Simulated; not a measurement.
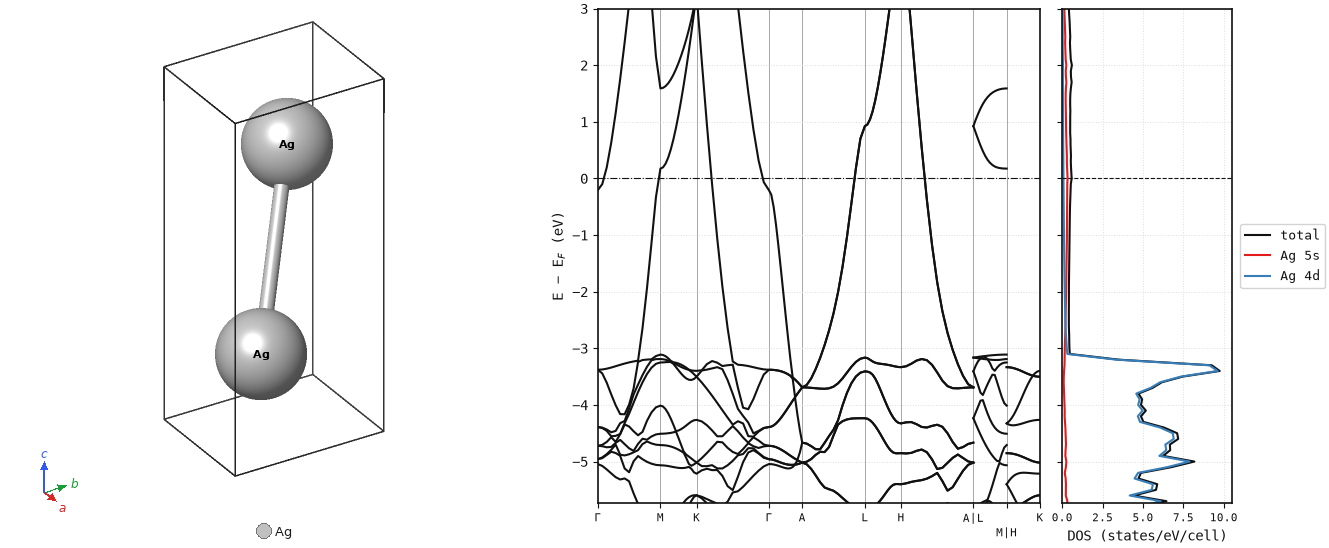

Band structure and density of states, beside the structure. Energies are counted from the Fermi level. The partial curves are projected on Löwdin-orthogonalised atomic shells; they sum to less than the total at higher energies, where shells without a projector contribute.

System: Ag, space group P6_3/mmc, 2 atoms in the cell, hcp type.

Computed with an electronic-structure code: DFT r2SCAN, scalar-relativistic, plane waves, PAW, no spin polarisation, 16×16×10 k mesh, 600 eV cutoff, Gaussian smearing of 0.05 eV.

Q: Is there a gap at the Fermi level?

A: A metal: 2 bands cross the Fermi level along this path.

Q: Which states dominate at the Fermi level?

A: By projected weight, the states within 0.3 eV of the Fermi level are Ag 5s (80 %) and Ag 4d (20 %); the projections cover about 70 % of the total there.

Q: On which lines of the path do bands cross the Fermi level?

A: Bands cross the Fermi level on Γ–M, K–Γ, A–L and H–A, and not on M–K, Γ–A, L–H, L–M and H–K.

Cost: the r2SCAN single point behind this (2 atoms in its input) needed 41 s (wall time) on 2 threads (processor not recorded). The program was a development build.
